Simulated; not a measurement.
# States across Hf/ZnO/Hf

The density of states of Hf/ZnO/Hf, layer by layer along the current (PBE). Dotted lines bound the barrier, the dashed one is the Fermi level; the scale's end colour stands for higher values too. The parts are Hf hcp (0001), ZnO wurtzite (0001) and Hf hcp (0001). To fit on one net, parts of the stack are strained in the plane by up to 2.8 %. Spin–orbit coupling is left out. The stack stands between vacuum, so its outermost layers are free surfaces.

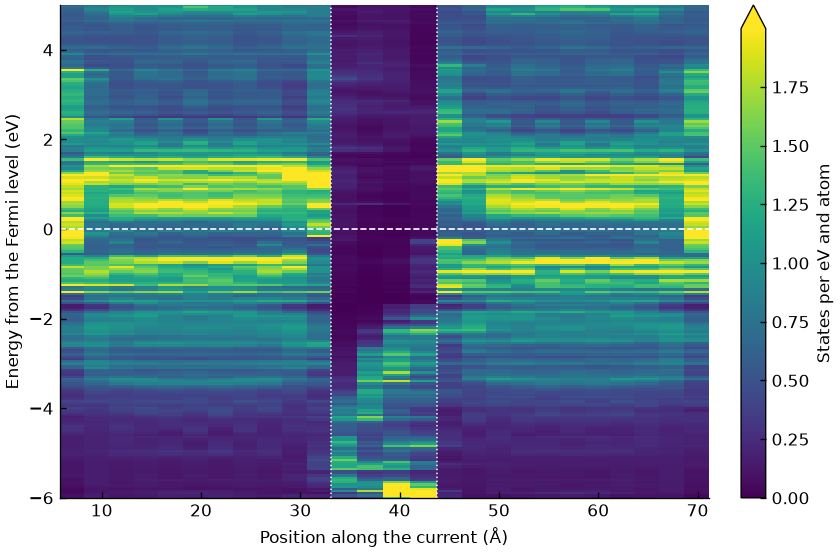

Within 0.15 eV of the Fermi level the layers inside the left electrode have about 0.71 states per eV and atom and those inside the right one 0.55 to 0.81; the barrier's first layer has 0.092 (O/Zn), its last one 0.042 (O/Zn), and those between them 0.013 to 0.023.

Unless a measurement is named, the values are calculated.

Run time: 10 min on 4 threads of Arm Neoverse V2, shared host (SCF, transmission and DOS, PBE, Hf11Zn2O2, 30 atoms, k-mesh 12×12×1, cutoff 420 eV).
